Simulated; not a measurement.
Geometry relaxation of Ti (part 1 of 3)

System: Ti (P6₃/mmc, 2 atoms in the cell).
Method: DFT, r2SCAN, plane waves, PAW, Ueff = 4.04 eV on Ti d, no spin polarisation.

The structure is a generated one, with these elements put on the sites of a known structure type; it need not be a known phase. Figures and captions count atoms from 1; the log counts them from 0 in places.

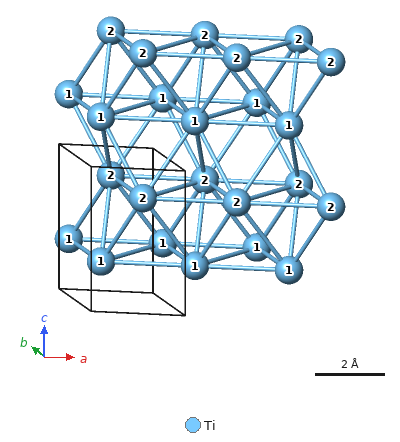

*The input geometry (ball-and-stick view of the cell of the calculation, set on other vectors, repeated 3 × 2 × 2, seen slightly off an axis; atoms are numbered from 1 in the order of the input).*

Input
```yaml
crystal:
  lattice:
    - [1.394581, 2.415482, 0.0]
    - [-1.394581, 2.415482, 0.0]
    - [0.0, 0.0, 4.365607]
  atoms:
    - { symbol: Ti, position: [0.33333, 0.33334, 0.25] }
    - { symbol: Ti, position: [0.66666, 0.66667, 0.75] }
  symmetry: { tolerance: 0.0003 }
kpoints:
  mp_grid: { grid: [7, 7, 4], shift: [0.5, 0.5, 0.5] }
magnetization:
  spin_polarized: false
scf:
  occupations: { method: fermi_dirac }
  algorithm: density_mixing
  convergence: { dr2_threshold: 1.0e-11 }
hamiltonian:
  pseudopotentials: { kind: paw }
  xc: r2scan
  hubbard: { projectors: atomic, sites: [{ species: Ti, l: d, u_eff: 4.04 }] }
basis:
  ecutwfc: 500
output:
  forces: true
  stress: true
  eigenvalues: true
  write_density: true
  write_potential: true
  elf: true
  volumetric_format: npy
relax:
  max_steps: 40
  cell: {}
```

Machine: 1 thread of Intel Xeon (Granite Rapids), 64 GiB of memory available, shared host.

Run as:
```bash
dft run input.yaml --threads 1 --pin off --max-ram 2560MiB --backend cpu --events-out ev --progress --plain --runs-dir out
```

Output
```
Warning: the atoms were moved onto the symmetric positions of the space group found under crystal.symmetry.tolerance 3.0e-4 (fractional; no operation is sought that the atoms, as they stand in a round, miss by more than twice it, and no atom is moved by as much as it), and the run uses the moved positions. Before a round's move an operation carried an atom to 1.39e-5 Å from where it should land, the largest such distance. Atom 0 (counting from 0) moved farthest, by 1.61e-5 Å; the longest move in fractions of the cell, of whichever atom, is 0.02 of the tolerance, in 1 round. To run the atoms as typed, lower crystal.symmetry.tolerance until the operations that they miss are no longer found, or set crystal.symmetry.detect: false (a key that needs symmetry detection or time reversal refuses this as the deck is read). The positions used, in the order of the run's atom list: position: [0.3333333333333333, 0.33333333333333337, 0.25]; position: [0.6666666666666666, 0.6666666666666666, 0.75]; The lattice was moved too: crystal.lattice misses the space group found at crystal.symmetry.tolerance 3.0e-4 in a digit that the deck types, which is why this is a warning: making the lattice exact moves one of its numbers by a whole unit of that number's last typed decimal, or more. The operation that it misses by the most changes a squared length by the fraction 2.26e-6. The run uses the lattice that is a stretch of the typed one, with no rotation, onto the one that keeps every operation to a double's rounding (on a very oblique basis the stretch itself rounds by more); the deck's lattice vector that moved farthest moved by 1.82e-6 Å. To run the lattice as typed, set crystal.symmetry.tolerance under 2.25e-6, the least fraction by which an operation that the lattice misses changes a squared length (the same key also sets how far an atom may lie from its image, so lowering it can lose operations that the atoms keep only within it), or set crystal.symmetry.detect: false, as for the atoms. crystal.lattice made exact, in Å and degrees: [[1.3945800914616437, 2.415483573635619, 0.0], [-1.3945800914616437, 2.415483573635619, 0.0], [0.0, 0.0, 4.365607]]. Pasted over the deck's crystal.lattice, beside positions in fractional coordinates, it runs the same cell (given as lengths and angles, that cell in the form's own orientation, a rigid turn of the misfit's size from the one run here, for which a checkpoint.post_process_only pass over this run's state can be refused: where this run relaxes nothing, give such a pass this deck's own crystal.lattice, as typed; behind a relaxation, as crystal.lattice, the state's own cell, identity.cell in its checkpoint.json), and a matrix so pasted ends this notice, except on a very skew basis of the lattice, where the rounding of the pasted numbers themselves can read as a misfit: the cell is then moved again, and that move is told again. The lattice as run is in this notice's lattice.as_run_ang field (Run.prep()["deck_notices"] in Python, the deck_notice line of an events file, deck_notices of dft run --dry-run=json, or deck_notices in record.json in the deck's checkpoint.write directory).
Warning: crystal.symmetry: narrowed to the stabiliser of the k-point mesh — unitary ops 24 → 8; excluded 16 operations that carry a point of the 7×7×4 mesh (shift [0.5, 0.5, 0.5]) off the mesh (the run samples exactly the mesh kpoints.mp_grid names, as under crystal.symmetry.detect: false, and its converged state has the mesh's symmetry, not the crystal's; ε∞, the Born charges and the force constants of a linear response (`dielectric:` by the response, `phonons.method: dfpt`) are averaged over those of the crystal's operations that the state keeps within a tolerance, where `mesh_tensors`, `unaveraged_element` or `gamma_mean_max_change_ev_ang2` stands beside them; a row that `dielectric.field_direction` solves alone is averaged likewise, with nothing beside; a Γ-centred mesh of equal divisions is mapped onto itself by every operation and keeps the whole group, as does a half-shifted one under kpoints.further_shifts: images)
Engine: dft, x86_64-unknown-linux-gnu
Pseudopotentials: kind: paw
Pseudopotential: Ti, paw, valence charge 12, recommended cutoff 500 eV (meta_gga), Ti.paw
Functional definition: r2SCAN
  parameter k0 = 0.174
  parameter k1 = 0.065
  parameter a1 = 4.9479
  exchange = r2scan_x(k0 = k0, k1 = k1, a1 = a1)
  correlation = r2scan_c
Crystal: 2 atoms, lattice volume = 29.412 Å³
Basis set: ecut = 500 eV, 747 PW (Γ), exchange–correlation on 96×96×128 points (64 copies of the dense FFT grid, shifted against one another)
Bands: 16, of which v1, the nominal top of the filled ones, is band 12 counted from 1 (11 counted from 0)
Symmetry: 8 space group operations
k-points: 32 of 196
Non-local potential: Ti, projectors of the file, l = 0: 3, l = 1: 2, l = 2: 3, l = 3: 1
PAW form: soft (Blöchl's): semilocal exchange-correlation on the pseudo side does not see the compensation charge
PAW frozen core: Ti, regenerated for the run's functional (the file was generated under x = pbe(κ = 0.804, μ = 0.2195149727645171), c = pbe(β = 0.06672455060314922))
PAW one-centre angular grid: Ti, 590 points (default); XC on 160 Gauss nodes
Initial density: superposition of atomic densities (chi_scale 0.1, normalization cell)
Initial wavefunctions: pseudopotential atomic-orbital guess
Functional: x = r2scan, c = r2scan; τ floored in thin density (d = 2e-4 eV/Å³)
SCF iter   1: F=—  HF=-4997.035576 eV  |F-HF|=—  |Δ(HF+E_count)|=         —  Δρ=8.57e-2  dr2=2.15e0  dr2_τ=3.54e-2  ethr=3.10e-3  ⟨swp⟩=4.1  Hψ=2178  notcnv=0
preconditioner: auto → none  [metal: Δε(μ)=0.057 eV  Ē_g=3.703 eV  σ=0.100 eV  W_gap=0.14  n_scr=8 (ndim 8)  ℏωp=19.4 eV  f_vac=0.000  D(μ)=1.70/eV (n_scr^D=22)  sad-step TF]
SCF iter   2: F=—  HF=-4997.935811 eV  |F-HF|=—  |Δ(HF+E_count)|=   9.00e-1  Δρ=3.13e-2  dr2=2.74e-1  dr2_τ=1.77e-2  ethr=3.10e-3  ⟨swp⟩=2.3  Hψ=1181  notcnv=0
SCF iter   3: F=—  HF=-4998.541126 eV  |F-HF|=—  |Δ(HF+E_count)|=   6.05e-1  Δρ=7.76e-3  dr2=1.41e-2  dr2_τ=4.29e-3  ethr=1.14e-3  ⟨swp⟩=2.1  Hψ=776  notcnv=0
SCF iter   4: F=—  HF=-4998.557148 eV  |F-HF|=—  |Δ(HF+E_count)|=   1.60e-2  Δρ=2.42e-3  dr2=1.00e-3  dr2_τ=4.59e-5  ethr=5.89e-5  ⟨swp⟩=2.5  Hψ=1134  notcnv=0
SCF iter   5: F=—  HF=-4998.559614 eV  |F-HF|=—  |Δ(HF+E_count)|=   2.47e-3  Δρ=1.06e-3  dr2=2.09e-4  dr2_τ=1.47e-5  ethr=4.18e-6  ⟨swp⟩=2.0  Hψ=1024  notcnv=0
SCF iter   6: F=—  HF=-4998.560024 eV  |F-HF|=—  |Δ(HF+E_count)|=   4.10e-4  Δρ=4.62e-4  dr2=3.23e-5  dr2_τ=1.44e-6  ethr=8.71e-7  ⟨swp⟩=2.0  Hψ=893  notcnv=0
SCF iter   7: F=—  HF=-4998.560167 eV  |F-HF|=—  |Δ(HF+E_count)|=   1.43e-4  Δρ=8.29e-5  dr2=1.54e-6  dr2_τ=1.01e-7  ethr=1.35e-7  ⟨swp⟩=2.0  Hψ=958  notcnv=0
SCF iter   8: F=—  HF=-4998.560163 eV  |F-HF|=—  |Δ(HF+E_count)|=   4.02e-6  Δρ=2.29e-5  dr2=7.99e-8  dr2_τ=5.19e-9  ethr=6.42e-9  ⟨swp⟩=2.0  Hψ=926  notcnv=0
SCF iter   9: F=—  HF=-4998.560163 eV  |F-HF|=—  |Δ(HF+E_count)|=   2.28e-7  Δρ=1.29e-5  dr2=2.15e-8  dr2_τ=2.23e-9  ethr=3.33e-10  ⟨swp⟩=2.0  Hψ=931  notcnv=0
SCF iter  10: F=—  HF=-4998.560163 eV  |F-HF|=—  |Δ(HF+E_count)|=   8.65e-8  Δρ=7.92e-6  dr2=1.02e-8  dr2_τ=8.29e-10  ethr=8.94e-11  ⟨swp⟩=2.0  Hψ=923  notcnv=0
SCF iter  11: F=—  HF=-4998.560163 eV  |F-HF|=—  |Δ(HF+E_count)|=   2.21e-8  Δρ=2.62e-6  dr2=1.00e-9  dr2_τ=1.14e-10  ethr=4.24e-11  ⟨swp⟩=2.0  Hψ=925  notcnv=0
SCF iter  12: F=—  HF=-4998.560163 eV  |F-HF|=—  |Δ(HF+E_count)|=   2.95e-9  Δρ=6.96e-7  dr2=9.40e-11  dr2_τ=5.17e-12  ethr=4.18e-12  ⟨swp⟩=2.0  Hψ=934  notcnv=0
SCF iter  13: F=-4998.560163 eV  HF=-4998.560163 eV  |F-HF|=9.09e-12  |Δ(HF+E_count)|=  1.11e-10  Δρ=1.65e-7  dr2=2.92e-12  dr2_τ=4.08e-13  ethr=1.00e-12  ⟨swp⟩=2.7  Hψ=2131  notcnv=0
SCF 1 converged in 13 iterations: F = -4998.560163 eV  dr2 = 2.92e-12
  greatest PAW one-centre occupation: 1.001 electrons in one spin orbital (limit 2), on the Ti atom at site 1 (counted from 0), in its partial waves of l = 1
relax step   1: F+E_penalty+E_count = -4998.56016347 eV  Δ(F+E_penalty+E_count) = +0.000e0 eV  max|allowed force component| = 1.144e-2 eV/Å  Δτ_max = 0.0000 Å  P = +31.884 GPa  Ω = 29.412 Å³  (13 SCF iters, accepted)
Crystal: 2 atoms, lattice volume = 33.818 Å³
Basis set: ecut = 500 eV, 873 PW (Γ), exchange–correlation on 96×96×128 points (64 copies of the dense FFT grid, shifted against one another)
Initial density: handed on by an earlier stage of this run
Initial wavefunctions: those handed on with the density
iter 1 solved again at ethr=3.80e-5 eV; its pass at ethr=3.10e-3 eV (dr2=9.13e-3 eV) is discarded
SCF iter   1: F=—  HF=-4998.604247 eV  |F-HF|=—  |Δ(HF+E_count)|=         —  Δρ=5.69e-3  dr2=9.57e-3  dr2_τ=3.33e-1  ethr=3.80e-5  ⟨swp⟩=1.0  Hψ=3734  notcnv=0
preconditioner: auto → none  [metal: Δε(μ)=0.045 eV  Ē_g=3.035 eV  σ=0.100 eV  W_gap=0.11  n_scr=8 (ndim 8)  ℏωp=18.1 eV  f_vac=0.000  D(μ)=2.27/eV (n_scr^D=22)]
SCF iter   2: F=—  HF=-4999.101904 eV  |F-HF|=—  |Δ(HF+E_count)|=   4.98e-1  Δρ=6.44e-3  dr2=1.07e-2  dr2_τ=6.69e-4  ethr=3.80e-5  ⟨swp⟩=2.0  Hψ=1024  notcnv=0
SCF iter   3: F=—  HF=-4999.108405 eV  |F-HF|=—  |Δ(HF+E_count)|=   6.50e-3  Δρ=1.28e-3  dr2=3.06e-4  dr2_τ=1.60e-4  ethr=3.80e-5  ⟨swp⟩=2.0  Hψ=1007  notcnv=0
SCF iter   4: F=—  HF=-4999.111027 eV  |F-HF|=—  |Δ(HF+E_count)|=   2.62e-3  Δρ=8.87e-4  dr2=1.85e-4  dr2_τ=9.06e-6  ethr=1.27e-6  ⟨swp⟩=3.0  Hψ=1046  notcnv=0
SCF iter   5: F=—  HF=-4999.111587 eV  |F-HF|=—  |Δ(HF+E_count)|=   5.60e-4  Δρ=5.05e-4  dr2=5.92e-5  dr2_τ=2.38e-6  ethr=7.72e-7  ⟨swp⟩=2.0  Hψ=652  notcnv=0
SCF iter   6: F=—  HF=-4999.111693 eV  |F-HF|=—  |Δ(HF+E_count)|=   1.06e-4  Δρ=2.67e-4  dr2=1.54e-5  dr2_τ=9.55e-7  ethr=2.47e-7  ⟨swp⟩=2.0  Hψ=944  notcnv=0
SCF iter   7: F=—  HF=-4999.111713 eV  |F-HF|=—  |Δ(HF+E_count)|=   2.03e-5  Δρ=1.68e-4  dr2=6.49e-6  dr2_τ=3.65e-7  ethr=6.41e-8  ⟨swp⟩=2.0  Hψ=904  notcnv=0
SCF iter   8: F=—  HF=-4999.111719 eV  |F-HF|=—  |Δ(HF+E_count)|=   6.11e-6  Δρ=4.48e-5  dr2=4.29e-7  dr2_τ=3.50e-8  ethr=2.70e-8  ⟨swp⟩=2.0  Hψ=932  notcnv=0
SCF iter   9: F=—  HF=-4999.111714 eV  |F-HF|=—  |Δ(HF+E_count)|=   5.51e-6  Δρ=8.52e-6  dr2=6.55e-9  dr2_τ=6.87e-10  ethr=1.79e-9  ⟨swp⟩=2.0  Hψ=890  notcnv=0
SCF iter  10: F=—  HF=-4999.111714 eV  |F-HF|=—  |Δ(HF+E_count)|=   9.38e-8  Δρ=5.76e-6  dr2=3.10e-9  dr2_τ=3.13e-10  ethr=2.73e-11  ⟨swp⟩=2.0  Hψ=945  notcnv=0
SCF iter  11: F=—  HF=-4999.111714 eV  |F-HF|=—  |Δ(HF+E_count)|=   7.94e-8  Δρ=2.46e-6  dr2=9.56e-10  dr2_τ=5.72e-11  ethr=1.29e-11  ⟨swp⟩=2.0  Hψ=947  notcnv=0
SCF iter  12: F=—  HF=-4999.111714 eV  |F-HF|=—  |Δ(HF+E_count)|=   6.52e-9  Δρ=1.11e-6  dr2=1.86e-10  dr2_τ=1.77e-11  ethr=3.98e-12  ⟨swp⟩=2.0  Hψ=946  notcnv=0
SCF iter  13: F=—  HF=-4999.111714 eV  |F-HF|=—  |Δ(HF+E_count)|=  9.27e-10  Δρ=3.62e-7  dr2=1.38e-11  dr2_τ=1.47e-12  ethr=1.00e-12  ⟨swp⟩=2.0  Hψ=944  notcnv=0
SCF iter  14: F=—  HF=-4999.111714 eV  |F-HF|=—  |Δ(HF+E_count)|=  1.85e-10  Δρ=1.73e-7  dr2=3.17e-12  dr2_τ=3.99e-13  ethr=1.00e-12  ⟨swp⟩=5.0  Hψ=2059  notcnv=0
SCF iter  15: F=-4999.111714 eV  HF=-4999.111714 eV  |F-HF|=2.73e-12  |Δ(HF+E_count)|=  4.46e-11  Δρ=5.35e-8  dr2=4.71e-13  dr2_τ=4.26e-14  ethr=1.00e-12  ⟨swp⟩=4.8  Hψ=1934  notcnv=0
SCF 2 converged in 15 iterations: F = -4999.111714 eV  dr2 = 4.71e-13
  greatest PAW one-centre occupation: 1.000 electrons in one spin orbital (limit 2), on the Ti atom at site 1 (counted from 0), in its partial waves of l = 1
relax step   2: F+E_penalty+E_count = -4999.11171383 eV  Δ(F+E_penalty+E_count) = -5.516e-1 eV  max|allowed force component| = 5.813e-3 eV/Å  Δτ_max = 0.0010 Å  P = +10.407 GPa  Ω = 33.818 Å³  energy of the carried Pulay correction = -2.125e-3 eV  (15 SCF iters, accepted)
[... from here on the SCF iterations and repeated set-up lines of each step are left out, up to the last step ...]
SCF 3 converged in 18 iterations: F = -4999.217922 eV  dr2 = 1.98e-12
relax step   3: F+E_penalty+E_count = -4999.21792246 eV  Δ(F+E_penalty+E_count) = -1.062e-1 eV  max|allowed force component| = 1.643e-3 eV/Å  Δτ_max = 0.0012 Å  P = +2.605 GPa  Ω = 36.470 Å³  energy of the carried Pulay correction = -3.268e-3 eV  (18 SCF iters, accepted)
SCF 4 converged in 21 iterations: F = -4999.231941 eV  dr2 = 9.70e-12
relax step   4: F+E_penalty+E_count = -4999.23194060 eV  Δ(F+E_penalty+E_count) = -1.402e-2 eV  max|allowed force component| = 8.895e-3 eV/Å  Δτ_max = 0.0000 Å  P = +1.008 GPa  Ω = 37.508 Å³  energy of the carried Pulay correction = -3.691e-3 eV  (21 SCF iters, accepted)
SCF 5 converged in 21 iterations: F = -4999.237761 eV  dr2 = 4.83e-13
relax step   5: F+E_penalty+E_count = -4999.23776075 eV  Δ(F+E_penalty+E_count) = -5.820e-3 eV  max|allowed force component| = 8.186e-3 eV/Å  Δτ_max = 0.0043 Å  P = +1.244 GPa  Ω = 38.456 Å³  energy of the carried Pulay correction = -4.066e-3 eV  (21 SCF iters, accepted)
SCF 6 converged in 19 iterations: F = -4999.245819 eV  dr2 = 4.99e-12
```

The run behind this (2 atoms in its input) took 48 s (wall time) on one thread of Intel Xeon 6975P-C (Granite Rapids). The machine was shared with other jobs. The program was a development build.
